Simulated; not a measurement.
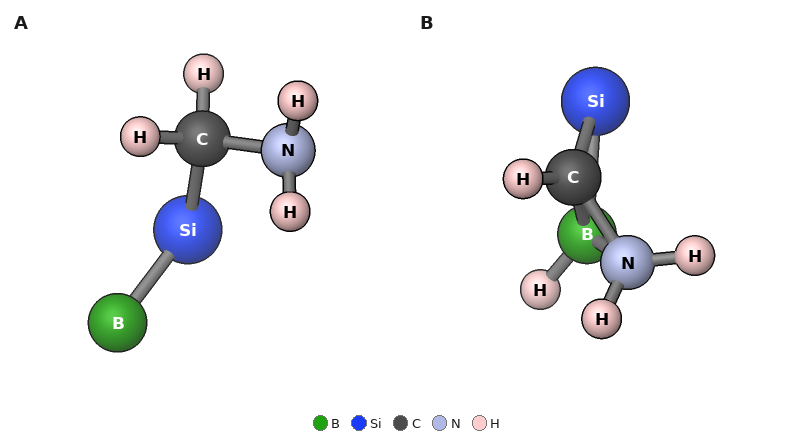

2 stationary structures of one formula. Geometries: PBE0-D4/def2-TZVP. Electronic energies: ωB97M-V/def2-TZVPP, without zero-point energy. No frequency run is at hand to confirm each as a minimum. Each is one conformer, not always the lowest.

Question: Which is lowest in energy, and by how much?

Answer: B is lowest (C1); A lies 399.3 kJ/mol above it (C1).

Timing: of two timed runs behind this (wB97M-V/def2-TZVPP; inputs of 8 atoms), the shorter took 10 s of wall time and the longer 30 s, on 2 threads of Arm Neoverse V1. The hosts were shared with other jobs. The program was a development build.
